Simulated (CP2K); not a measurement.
# The C K edge of acetic anhydride in the gas phase

Acetic anhydride (C₄H₆O₃) as a free molecule: its C 1s excitations, computed by linear-response time-dependent DFT in CP2K (PBE with 45 % exact exchange, aug-cc-pVDZ basis) at a relaxed geometry; the core level is corrected by the GW2X method. Each line is drawn as a Gaussian of 0.4 eV full width. Dashed lines mark the ionisation thresholds.

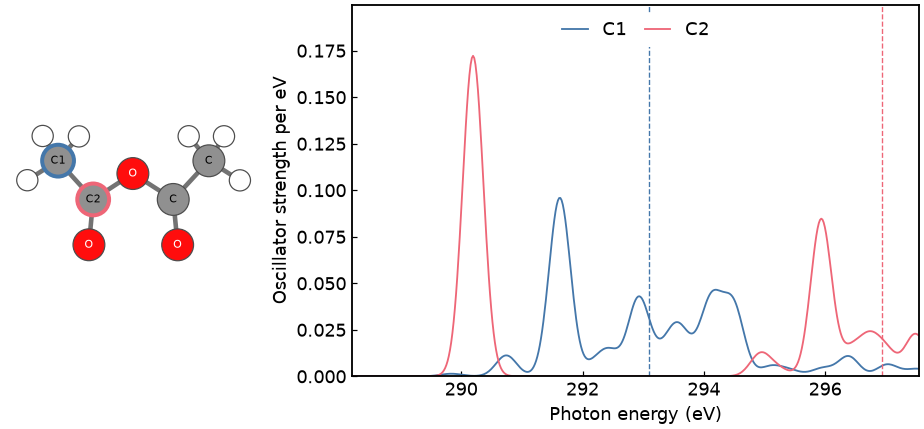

The first maxima lie at 290.2 eV for C2 (bonded to C and two O) and 290.7 eV, a weak one, for C1 (bonded to C and three H). The level of C2 is the deepest: its ionisation energy, 296.9 eV, exceeds that of C1 by 3.9 eV. C1 and C2 stand for several atoms each with the same bonds; the curves are for one atom. Against measured spectra such C 1s lines come out up to 2.5 eV too high, by how much varies from molecule to molecule. Vibrations aren't included. Above the threshold the continuum is cut into single lines by the finite basis, so their positions mean little.

Measured cost: 31 s on 2 threads of Arm Neoverse V2, shared host (CP2K, core-level spectrum, PBEh(45%), all-electron, C4H6O3, 13 atoms, basis aug-cc-pVDZ).
